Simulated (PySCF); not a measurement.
# C2H10OSi2: magnetic properties

What do calculations give for the magnetic properties of C2H10OSi2 (`C[SiH2]O[SiH2]C`)?

Programs: PySCF 2.14.0, with routines of our own; each step states its level. All values are computed. Atoms count from 0.

## (1) The system as given

15 atoms, charge 0, multiplicity 1; geometry from: GFN2-xTB.

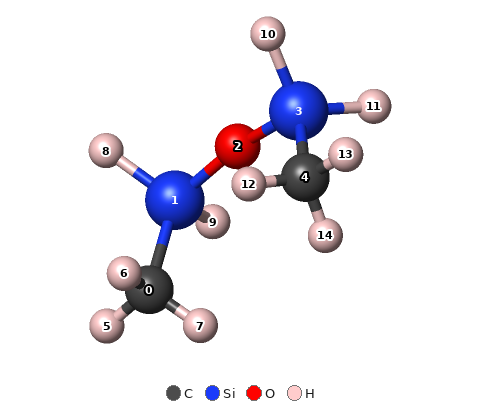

The starting geometry (carbon dark grey, silicon blue, oxygen red, hydrogen pink).

## (2) Magnetic properties: GIAO B3LYP/pcSseg-1

What the job is given:

```
{"job": {"kind": "mag", "xc": "B3LYP", "basis": "pcSseg-1", "isotopologues": 2}, "charge": 0, "multiplicity": 1}
C     -1.954498    -1.037310    -0.021050
Si    -1.668607     0.834433     0.097730
O     -0.080219     1.160996     0.085825
Si     1.537854     1.064647     0.030934
C      2.079682    -0.748230    -0.107343
H     -3.014474    -1.272101    -0.004864
H     -1.489986    -1.562313     0.809892
H     -1.541480    -1.449678    -0.938146
H     -2.170011     1.361057     1.368725
H     -2.224334     1.537348    -1.060263
H      2.007277     1.670203     1.278775
H      1.937211     1.828080    -1.153112
H      1.728843    -1.333148     0.739158
H      3.161593    -0.834410    -0.139277
H      1.686734    -1.211585    -1.008897
```

Method: GIAO B3LYP/pcSseg-1 magnetisability, rotational g tensor and spin-rotation constants, non-relativistic, gas phase.

Run with:

```bash
$ OMP_NUM_THREADS=1 python excited_run.py task.json out
```

This one command runs all jobs of the session in turn.

What it wrote:

```text
coarse grid: 12712 points
cycle   1  E = -736.3450646368  dE =  2.327e-01  |g| = 9.367e-01  |ddm| = 3.356e+00
cycle   2  E = -736.0459636717  dE =  2.991e-01  |g| = 1.545e+00  |ddm| = 2.052e+00
cycle   3  E = -736.5029835778  dE = -4.570e-01  |g| = 1.831e-01  |ddm| = 1.565e+00
cycle   4  E = -736.5094221365  dE = -6.439e-03  |g| = 5.720e-02  |ddm| = 1.738e-01
cycle   5  E = -736.5102330823  dE = -8.109e-04  |g| = 8.557e-03  |ddm| = 5.265e-02
cycle   6  E = -736.5102519894  dE = -1.891e-05  |g| = 1.276e-03  |ddm| = 1.180e-02
cycle   7  E = -736.5102523603  dE = -3.709e-07  |g| = 1.731e-04  |ddm| = 1.588e-03
final grid: 111200 points
cycle   8  E = -736.5508796653  dE = -1.527e-05  |g| = 5.638e-03  |ddm| = 1.419e-02
cycle   9  E = -736.5508732317  dE =  6.434e-06  |g| = 7.794e-03  |ddm| = 9.552e-03
cycle  10  E = -736.5508868031  dE = -1.357e-05  |g| = 9.224e-04  |ddm| = 5.814e-03
cycle  11  E = -736.5508869553  dE = -1.522e-07  |g| = 1.742e-04  |ddm| = 8.496e-04
cycle  12  E = -736.5508869614  dE = -6.091e-09  |g| = 3.243e-05  |ddm| = 1.583e-04
cycle  13  E = -736.5508869616  dE = -1.949e-10  |g| = 5.172e-06  |ddm| = 3.395e-05
converged SCF energy = -736.5508869616

Magnetisability tensor (1e-30 J/T^2)
    -1192.93      -11.24        3.14
      -11.24    -1039.42       -0.66
        3.14       -0.66    -1030.22
isotropic -1087.52   principal values   -1193.81  -1038.69  -1030.07
isotropic susceptibility -65.492 1e-6 cm^3/mol

Inertial axes            a          b          c
rot. const./GHz      5.1166     1.6881     1.3300
chi total           -71.893    -62.551    -62.033
chi diamagnetic    -366.394   -837.987  -1040.179
chi paramagnetic    294.501    775.437    978.147
quadrupole/D A        3.746     -2.087     -1.659
g nuclear            0.6692     0.5975     0.5969
g electronic        -0.7079    -0.6150    -0.6112
g total             -0.0387    -0.0175    -0.0142

Spin-rotation constants (kHz, H = +C I.J)
atom  isotope        aa         bb         cc
  5     1H        0.026     -0.175     -0.173
  6     1H       -0.533     -0.124     -0.053
  7     1H       -0.535     -0.123     -0.053
  8     1H       -0.383     -0.101      0.021
  9     1H       -0.387     -0.100      0.021
 10     1H       -0.385     -0.100      0.021
 11     1H       -0.386     -0.101      0.022
 12     1H       -0.532     -0.124     -0.053
 13     1H        0.025     -0.174     -0.172
 14     1H       -0.534     -0.124     -0.053
  0    13C*       0.555      0.211      0.179
  1   29Si*      -2.902     -1.022     -0.883
  2    17O*      -0.860     -0.024     -0.073
* in the singly substituted isotopologue

Isotopologues: g along a, b, c
2H    at 5,6,7,8,9,10,1    -0.0293    -0.0147    -0.0121
13C   at 0                 -0.0381    -0.0172    -0.0140
```

Wall time 17 s (1 thread of Intel Xeon Platinum 8375C at 2.90GHz, shared host); peak memory 0.73 GiB.

Key values:

| quantity | value |
| --- | --- |
| magnetisability | -1088·10⁻³⁰ J/T² |
| molar susceptibility | -65.5·10⁻⁶ cm³/mol |
| rotational g (a, b, c) | -0.0387, -0.0175, -0.0142 |

## (3) Magnetic properties: common gauge origin BLYP/6-31G*

The job, as its differences from that of step 2:

```diff
@@ -1,2 +1,2 @@
-{"job": {"kind": "mag", "xc": "B3LYP", "basis": "pcSseg-1", "isotopologues": 2}, "charge": 0, "multiplicity": 1}
+{"job": {"kind": "mag", "xc": "BLYP", "basis": "6-31G*", "gauge": [0, 0, 0]}, "charge": 0, "multiplicity": 1}
 C     -1.954498    -1.037310    -0.021050
```

Level: common gauge origin BLYP/6-31G* magnetisability, rotational g tensor and spin-rotation constants, non-relativistic, gas phase.

What it wrote:

```text
coarse grid: 12712 points
cycle   1  E = -736.2216654074  dE =  2.868e-01  |g| = 1.074e+00  |ddm| = 3.344e+00
cycle   2  E = -735.3454472157  dE =  8.762e-01  |g| = 2.263e+00  |ddm| = 3.112e+00
cycle   3  E = -736.4368590749  dE = -1.091e+00  |g| = 3.523e-01  |ddm| = 2.576e+00
cycle   4  E = -736.4636950953  dE = -2.684e-02  |g| = 1.186e-01  |ddm| = 4.071e-01
cycle   5  E = -736.4671581925  dE = -3.463e-03  |g| = 2.144e-02  |ddm| = 1.300e-01
cycle   6  E = -736.4673263668  dE = -1.682e-04  |g| = 3.623e-03  |ddm| = 3.638e-02
cycle   7  E = -736.4673300349  dE = -3.668e-06  |g| = 5.841e-04  |ddm| = 5.007e-03
final grid: 111200 points
cycle   8  E = -736.3855662021  dE = -3.718e-06  |g| = 9.195e-03  |ddm| = 1.920e-02
cycle   9  E = -736.3855224700  dE =  4.373e-05  |g| = 1.621e-02  |ddm| = 2.151e-02
cycle  10  E = -736.3855869503  dE = -6.448e-05  |g| = 1.916e-03  |ddm| = 1.424e-02
cycle  11  E = -736.3855877070  dE = -7.567e-07  |g| = 2.404e-04  |ddm| = 1.799e-03
cycle  12  E = -736.3855877239  dE = -1.694e-08  |g| = 3.079e-05  |ddm| = 3.393e-04
cycle  13  E = -736.3855877242  dE = -3.224e-10  |g| = 5.811e-06  |ddm| = 5.123e-05
converged SCF energy = -736.3855877242

Magnetisability tensor (1e-30 J/T^2)
    -3211.10      308.90     -134.86
      308.90    -7447.95      112.07
     -134.86      112.07    -9202.65
isotropic -6620.57   principal values   -9213.77  -7461.88  -3186.04
isotropic susceptibility -398.700 1e-6 cm^3/mol

Inertial axes            a          b          c
rot. const./GHz      5.1166     1.6881     1.3300
chi total          -191.868   -449.365   -554.866
chi diamagnetic    -363.716   -835.880  -1037.642
chi paramagnetic    171.848    386.515    482.776
quadrupole/D A        3.344     -1.521     -1.823
g nuclear            0.6692     0.5975     0.5969
g electronic        -0.4131    -0.3065    -0.3016
g total              0.2561     0.2910     0.2953

Spin-rotation constants (kHz, H = +C I.J)
atom  isotope        aa         bb         cc
  5     1H       -0.152      0.686      0.460
  6     1H       -0.247     -0.542     -0.358
  7     1H       -0.236     -0.535     -0.350
  8     1H        0.065      0.162      0.269
  9     1H        0.079      0.156      0.265
 10     1H        0.074      0.161      0.269
 11     1H        0.068      0.154      0.263
 12     1H       -0.244     -0.543     -0.359
 13     1H       -0.144      0.684      0.461
 14     1H       -0.246     -0.540     -0.356
  0    13C*       0.141      0.133      0.059
  1   29Si*      -2.717     -1.031     -0.893
  2    17O*      -0.931      0.220      0.117
* in the singly substituted isotopologue
```

Run time: 9 s. Hardware: 1 thread of Intel Xeon Platinum 8375C at 2.90GHz, shared host; peak memory 0.45 GiB.

It converged, yet the result is unsound: a common gauge origin replaces GIAOs, so the magnetic properties depend on where the origin lies.

## (4) Magnetic properties: GIAO B97-2/def2-SVP

The job, as its differences from that of step 3:

```diff
@@ -1,2 +1,2 @@
-{"job": {"kind": "mag", "xc": "BLYP", "basis": "6-31G*", "gauge": [0, 0, 0]}, "charge": 0, "multiplicity": 1}
+{"job": {"kind": "mag", "xc": "B97-2", "basis": "def2-SVP", "scf": {"aux": "def2-qzvpp-jkfit"}}, "charge": 0, "multiplicity": 1}
 C     -1.954498    -1.037310    -0.021050
```

Level: GIAO B97-2/def2-SVP magnetisability, rotational g tensor and spin-rotation constants, non-relativistic, gas phase.

What it wrote:

```text
final grid: 111200 points
cycle   1  E = -736.0659381009  dE =  1.841e-01  |g| = 8.157e-01  |ddm| = 3.570e+00
cycle   2  E = -735.8589326175  dE =  2.070e-01  |g| = 1.298e+00  |ddm| = 1.963e+00
cycle   3  E = -736.1973564599  dE = -3.384e-01  |g| = 1.348e-01  |ddm| = 1.391e+00
cycle   4  E = -736.2012099912  dE = -3.854e-03  |g| = 4.411e-02  |ddm| = 1.558e-01
cycle   5  E = -736.2017242045  dE = -5.142e-04  |g| = 5.377e-03  |ddm| = 4.566e-02
cycle   6  E = -736.2017335190  dE = -9.314e-06  |g| = 7.136e-04  |ddm| = 8.493e-03
cycle   7  E = -736.2017336830  dE = -1.640e-07  |g| = 1.124e-04  |ddm| = 1.136e-03
cycle   8  E = -736.2017336873  dE = -4.324e-09  |g| = 2.128e-05  |ddm| = 2.017e-04
cycle   9  E = -736.2017336874  dE = -1.094e-10  |g| = 4.369e-06  |ddm| = 2.619e-05
converged SCF energy = -736.2017336874

Magnetisability tensor (1e-30 J/T^2)
    -1197.92      -11.25        2.98
      -11.25    -1043.97       -0.18
        2.98       -0.18    -1041.55
isotropic -1094.48   principal values   -1198.79  -1043.24  -1041.41
isotropic susceptibility -65.911 1e-6 cm^3/mol

Inertial axes            a          b          c
rot. const./GHz      5.1166     1.6881     1.3300
chi total           -72.193    -62.823    -62.718
chi diamagnetic    -364.350   -836.421  -1038.390
chi paramagnetic    292.157    773.599    975.673
quadrupole/D A        3.331     -1.691     -1.641
g nuclear            0.6692     0.5975     0.5969
g electronic        -0.7023    -0.6135    -0.6096
g total             -0.0331    -0.0160    -0.0127

Spin-rotation constants (kHz, H = +C I.J)
atom  isotope        aa         bb         cc
  5     1H        0.025     -0.176     -0.174
  6     1H       -0.539     -0.126     -0.054
  7     1H       -0.542     -0.125     -0.054
  8     1H       -0.384     -0.102      0.021
  9     1H       -0.388     -0.101      0.020
 10     1H       -0.386     -0.100      0.020
 11     1H       -0.388     -0.102      0.021
 12     1H       -0.539     -0.126     -0.054
 13     1H        0.024     -0.176     -0.174
 14     1H       -0.540     -0.126     -0.054
  0    13C*       0.449      0.177      0.146
  1   29Si*      -2.483     -0.861     -0.749
  2    17O*      -0.784     -0.021     -0.058
* in the singly substituted isotopologue
```

It took 13 s on 1 thread of Intel Xeon Platinum 8375C at 2.90GHz, shared host; peak memory 0.58 GiB.

Key values:

| quantity | value |
| --- | --- |
| magnetisability | -1094·10⁻³⁰ J/T² |
| molar susceptibility | -65.9·10⁻⁶ cm³/mol |
| rotational g (a, b, c) | -0.0331, -0.0160, -0.0127 |

## (5) Magnetic properties side by side

| level | ξ (10⁻³⁰ J/T²) | g(a) | g(b) | gap (eV) | functions | time |
| --- | --- | --- | --- | --- | --- | --- |
| GIAO B3LYP/pcSseg-1 | -1088 | -0.0387 | -0.0175 | 8.57 | 149 | 17 s |
| GIAO B97-2/def2-SVP | -1094 | -0.0331 | -0.0160 | 8.98 | 128 | 13 s |

## (6) Summary of results

| quantity | value |
| --- | --- |
| magnetisability (step 2, GIAO B3LYP/pcSseg-1) | -1088·10⁻³⁰ J/T² |
| molar susceptibility (step 2, GIAO B3LYP/pcSseg-1) | -65.5·10⁻⁶ cm³/mol |
| rotational g (a, b, c) (step 2, GIAO B3LYP/pcSseg-1) | -0.0387, -0.0175, -0.0142 |
| magnetisability over the levels | -1094 to -1088·10⁻³⁰ J/T² |
| runs | 0 failed, 1 ended on unsound input |

In words: The magnetisability spreads by 0.6 % over 2 levels, from GIAO B97-2/def2-SVP (13 s) to GIAO B3LYP/pcSseg-1 (17 s); the runs took 13 s to 17 s. Two levels can agree by chance, so this spread shows no convergence. Vibrational averaging and real surroundings are missing from these values.
